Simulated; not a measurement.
# F-CC-F chair bilayer (AA) in a perpendicular field, part 3 of 3

Wanted: the out-of-plane response of the F-CC-F chair bilayer (AA). A positive field points along +c.

Plane-wave DFT, PBE-D3(BJ), built-in PAW.

So far. Step 5 (Single point, field -0.1 V/Å): The dipole is -0.0223 e·Å, and the gap 2.918 eV. Step 6 (Atoms held, field 0.2 V/Å): The dipole is 0.0445 e·Å, and the gap 2.690 eV.

## Step 7: Single point, field 0.3 V/Å

Input file input.yaml:

```yaml
crystal:
  lattice:
    - [2.59785106, 0.0, 0.0]
    - [-1.29892553, 2.2498050132, 0.0]
    - [0.0, 0.0, 27.173601934]
  atoms:
    - { symbol: F, position: [0.6666666667, 0.3333333333, 0.3312037919] }
    - { symbol: C, position: [0.6666666667, 0.3333333333, 0.3816733909] }
    - { symbol: C, position: [0.3333333333, 0.6666666667, 0.3997850301] }
    - { symbol: F, position: [0.3333333333, 0.6666666667, 0.4502433839] }
    - { symbol: F, position: [0.6666666667, 0.3333333333, 0.5497566161] }
    - { symbol: C, position: [0.6666666667, 0.3333333333, 0.6002149699] }
    - { symbol: C, position: [0.3333333333, 0.6666666667, 0.6183266091] }
    - { symbol: F, position: [0.3333333333, 0.6666666667, 0.6687962081] }
kpoints:
  mp_grid: { grid: [24, 24, 1] }
  band_path:
    path: [[0, 0, 0], [0.5, 0, 0], [0.33333333, 0.33333333, 0], [0, 0, 0]]
    npoints: 16
hamiltonian:
  xc: pbe
  dispersion: d3bj
scf:
  occupations: { method: fermi_dirac, width: 0.02585 }
  convergence: { dr2_threshold: 1.0e-10 }
efield:
  axis: 3
  dipole_correction: true
  ramp_position: 0.9337
  ramp_width: 0.1326
  amplitude: 0.3
output:
  write_potential: true
  write_density: true
  volumetric_format: npy
```

On the command line:

```console
$ dft run input.yaml --threads 2 --pin off --max-ram 3072MiB --backend cpu --events-out ev --progress --plain --runs-dir out
```

Numbers of over 12 decimals in the logs are rounded to 6 here.

Output:

```text
[...]
Crystal: 8 atoms, lattice volume = 158.820 Å³
Basis set: ecut = 420 eV, 3181 PW (Γ)
Bands: 30, of which v1, the nominal top of the filled ones, is band 22 counted from 1 (21 counted from 0)
Symmetry: 6 space group operations
k-points: 61 of 576 (time reversal used)
[...]
k-point 0: bands = [... 18 lower, -2.7161, -2.7161, -1.9659, -1.9659, 0.4818, 1.2879, 3.6115, 4.5817, ... 4 higher]
  k-point 1: bands = [... 18 lower, -2.8432, -2.7605, -2.0930, -2.0103, 0.5856, 1.3924, 3.6630, 4.6195, ... 4 higher]
  k-point 2: bands = [... 18 lower, -3.1784, -2.8820, -2.4281, -2.1317, 0.8509, 1.6583, 3.8162, 4.6930, ... 4 higher]
  k-point 60: bands = [... 18 lower, -5.7176, -5.7115, -5.5586, -4.9643, 6.1931, 6.2769, 6.9444, 7.0293, ... 4 higher]
[key lines of the parts left out:]
SCF converged after 12 iterations
Free energy (F): -4233.279188 eV
Fermi energy:    -0.728499 eV
Dipole field:    D = 0.076085 V/Å  (p = 0.066780 e·Å, saw-weighted, corrected)
```

Wall time 55 s (2 threads of Intel Xeon at 2.50GHz (Skylake/Cascade Lake), shared host); peak memory 0.57 GiB; 1.8 min of CPU time.

The dipole is 0.0668 e·Å, and the gap 2.448 eV.

## Step 8: Response, atoms held

This step: plane-wave DFT, PBE-D3(BJ), built-in PAW; response to a field along the normal, atoms held.

The dipoles give the slope, and the difference of two potentials shows where the field is screened.

This step gave:

| Quantity | Value |
| --- | --- |
| equivalent conductor thickness p/(ε₀AE) | 6.891 Å |
| distance between the outer atoms | 9.174 Å |

Table of dipole of the cell by applied field:

| applied field (V/Å) | dipole of the cell (e·Å) |
| --- | --- |
| -0.100 | -0.0223 |
| 0.000 | -1.6e-6 |
| 0.100 | 0.0223 |
| 0.200 | 0.0445 |
| 0.300 | 0.0668 |

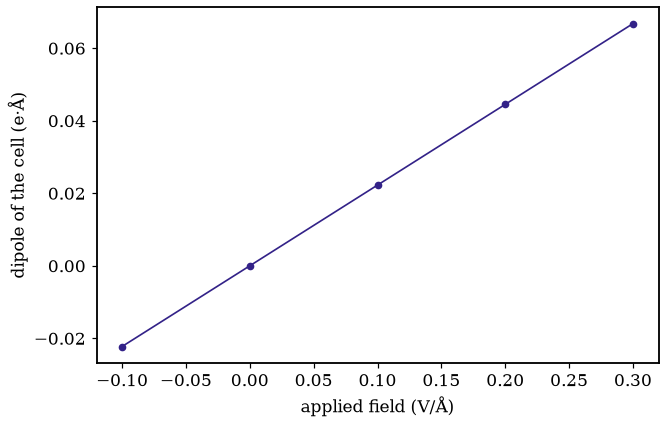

Dipole of the cell against applied field.

Local field over the applied field, running mean. From the potentials at -0.1 and 0.1 V/Å; running mean over 2.8 Å. Local field over applied field against z:

| z (Å) | local field over applied field |
| --- | --- |
| 5 | 1.000 |
| 6 | 0.997 |
| 7 | 0.949 |
| 8 | 0.723 |
| 9 | 0.462 |
| 10 | 0.241 |
| 11 | 0.231 |
| 12 | 0.387 |
| 13 | 0.605 |
| 14 | 0.622 |
| 15 | 0.440 |
| 16 | 0.238 |
| 17 | 0.233 |
| 18 | 0.407 |
| 19 | 0.677 |
| 20 | 0.922 |
| 21 | 0.996 |
| 22 | 1.000 |
| 23 | 1.00 |

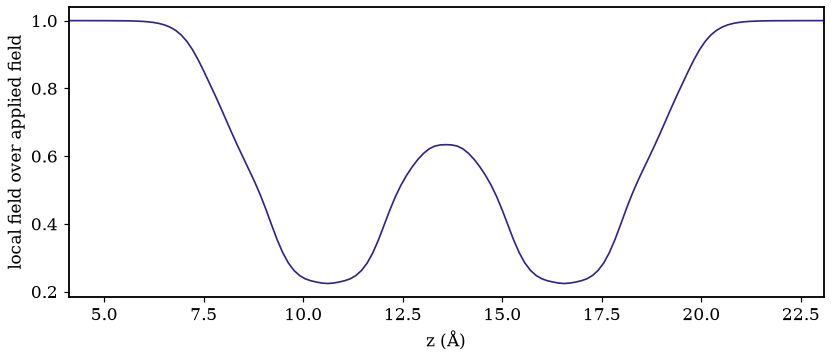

Local field over applied field against z.

The induced electron density oscillates, so the rows of the table below give means over windows of 1 Å about each position, cut where the curve ends. Its maxima inside the range that stand out by 2 % of the span (Å: e/Å³ per V/Å): 8.5: 0.00456, 9.2: 0.00131, 10.3: 0.00447, 11.5: 0.00112, 12.2: -2.1e-4, 14.4: 0.00454, 15.1: 0.00134, 16.3: 0.00448, 17.4: 0.00114, 18.1: -1.9e-4. Its minima: 9.1: 1.9e-4, 9.8: -0.00114, 10.9: -0.00448, 12.0: -0.00134, 12.7: -0.00454, 15.0: 2.1e-4, 15.7: -0.00112, 16.8: -0.00447, 18.0: -0.00131, 18.7: -0.00456.

Electrons, planar mean, per unit field. Table of induced electron density by z; means over each step:

| z (Å) | induced electron density (e/Å³ per V/Å) |
| --- | --- |
| 5 | 2.1e-7 |
| 6 | 6.3e-6 |
| 7 | 1.6e-4 |
| 8 | 0.00230 |
| 9 | 0.00172 |
| 10 | 0.00109 |
| 11 | -0.00130 |
| 12 | -5.7e-4 |
| 13 | -0.00288 |
| 14 | 0.00220 |
| 15 | 0.00141 |
| 16 | 0.00124 |
| 17 | -0.00133 |
| 18 | -8.4e-4 |
| 19 | -0.00291 |
| 20 | -2.8e-4 |
| 21 | -1.1e-5 |
| 22 | -3.7e-7 |

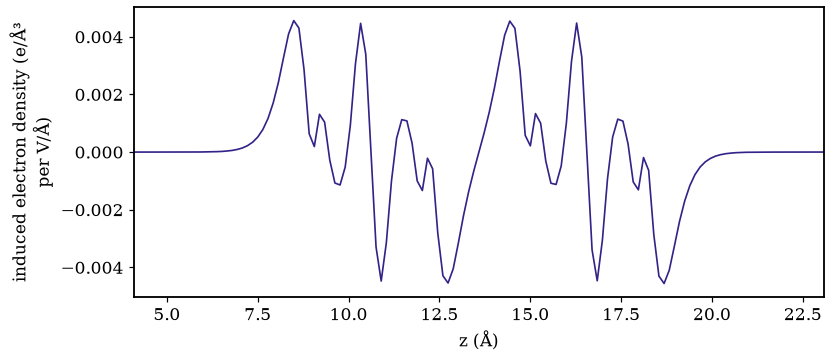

Induced electron density, plotted against z.

The smaller of the gaps on the path and on the k-mesh, counted as 0 under 0.03 eV; in a wide-gap layer a fall can come from a state in the tilted vacuum. Table of gap by applied field:

| applied field (V/Å) | gap (eV) |
| --- | --- |
| -0.100 | 2.92 |
| 0.000 | 3.09 |
| 0.100 | 2.92 |
| 0.200 | 2.69 |
| 0.300 | 2.45 |

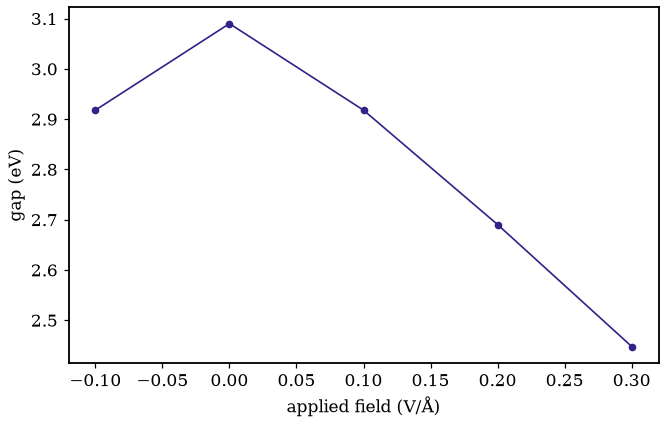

Gap against applied field.

By hand: between -0.1 and 0.1 V/Å the dipole changes by 0.04452 e·Å, a slope of 0.2226 e·Å²/V. A perfect conductor of thickness t has p = ε₀AEt, so t = 180.95 × 0.2226 / 5.845 = 6.89 Å (e/ε₀ = 180.95 V·Å, A in Å²).

The induced dipole is that of a conductor 6.89 Å thick.

## Step 9: Outcome

* gap without field: 3.09 eV
* ionisation energy, upper face: 7.69 eV
* electron affinity, upper face: 4.60 eV
* equivalent conductor thickness, atoms held: 6.89 Å

**Reading.** The induced dipole equals that of a perfect conductor 6.89 Å thick, while the outer atoms lie 9.17 Å apart; an out-of-plane ε follows only once a thickness t is chosen, by 1 − 1/ε = 6.89 Å / t. The gap goes from 3.09 eV to 2.45 eV at 0.3 V/Å. In a field the lowest empty level of a wide-gap layer can be a state in the vacuum, whose place depends on the cell. With the field reversed the gap is 2.92 eV at -0.1 V/Å. Semilocal functionals give gaps that are too small, and excitons are not included.

[Logs are printed without paths, hosts, clocks, repeated set-up lines and the standing remarks that a program may print on its own settings, such as how far it seeks lower states.]

[Hosts, paths, dates, database ids (printed as entryN), source tags and the programs' standing remarks are cut or masked in the printed files.]

[Maps of the electrostatic potential energy from the program leave out the sawtooth potential of an applied field or a dipole correction, so their vacuum need not be flat; planar profiles and work functions include it.]
